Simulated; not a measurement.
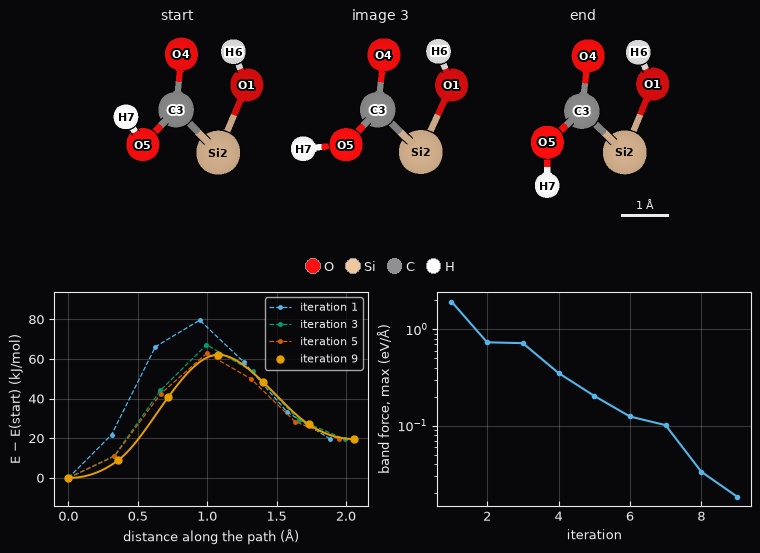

A nudged-elastic-band calculation for CH2O3Si. Images are numbered from 0 (start) to 6 (end). The plot follows the band through its iterations. The picture is a ball-and-stick view, seen from a free direction.

Computed with RKS B3LYP-D4/cc-pVDZ. Set-up: 5 movable images; climbing image; force threshold 0.03 eV/Å; iteration limit 60; starting path by image-dependent pair potential.

Question: Did the band converge, and can the barrier be trusted?

Answer: The result is final at these settings. The band converged in 9 iterations. The largest component of the band force went from 1.9 to 0.018 eV/Å. The climbing image converged on the top of the path. Its vibrational analysis gives one imaginary mode (653i cm⁻¹), as a transition state must have. The first iteration put the highest image at 79.6 kJ/mol. Forward barrier 62.1 kJ/mol, backward barrier 42.5 kJ/mol, with image 3 at the top; the reaction energy is +19.6 kJ/mol.

Cost: 3.4 min on 1 thread of Intel(R) Xeon(R) Processor @ 2.70GHz (shared host), peak memory 0.17 GiB.
